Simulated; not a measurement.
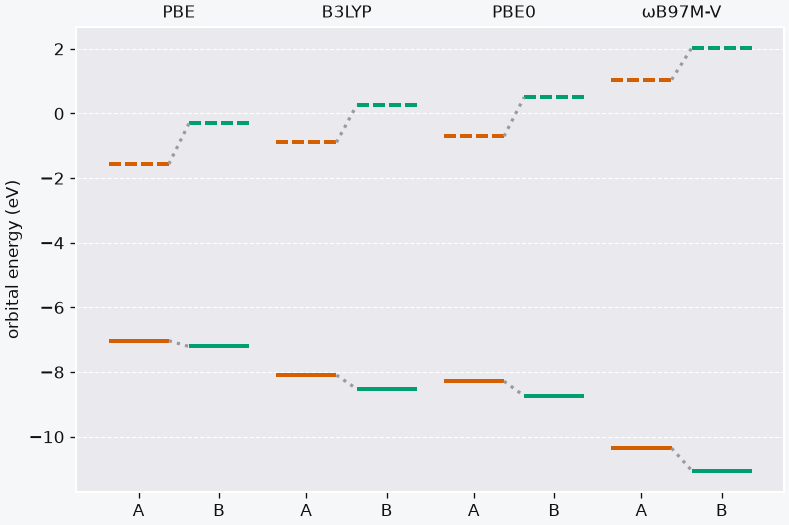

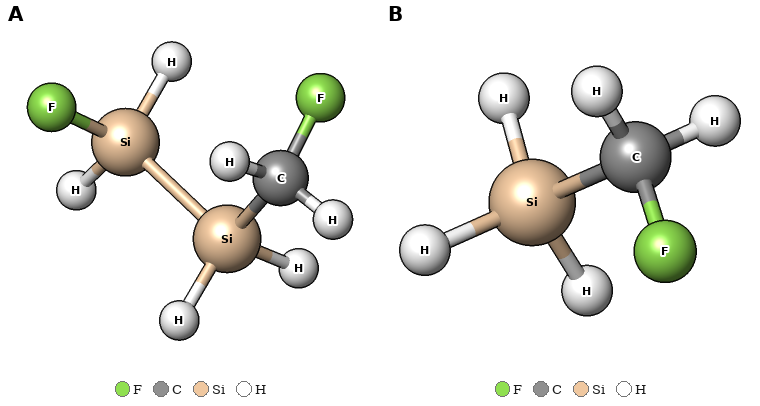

One change: A, CH₆F₂Si₂ (SMILES FC[SiH2][SiH2]F), becomes B, CH₅FSi (SMILES FC[SiH3]). SiH₂F (bound through Si) on Si is replaced by H. HOMO (solid) and LUMO (dashed) computed in def2-TZVPP at PBE0-D4/def2-TZVP geometries, both minima by their frequencies, gas phase. Empty levels above zero depend strongly on the basis.

What does the change do to HOMO and LUMO?

Answer. PBE: the HOMO falls by 0.18 eV, the LUMO rises by 1.25 eV, and the separation goes from 5.47 to 6.90 eV. B3LYP: the HOMO falls by 0.42 eV, the LUMO rises by 1.14 eV, and the separation goes from 7.20 to 8.76 eV. PBE0: the HOMO falls by 0.45 eV, the LUMO rises by 1.21 eV, and the separation goes from 7.58 to 9.24 eV. ωB97M-V: the HOMO falls by 0.69 eV, the LUMO rises by 0.98 eV, and the separation goes from 11.40 to 13.08 eV.

Do the functionals agree on the effect?

Answer. They agree on the direction for both levels; the HOMO shift lies between −0.69 and −0.18 eV and the LUMO shift between 0.98 and 1.25 eV, while the separations themselves differ by up to 6.2 eV between functionals.

Note: one conformer of each flexible molecule.
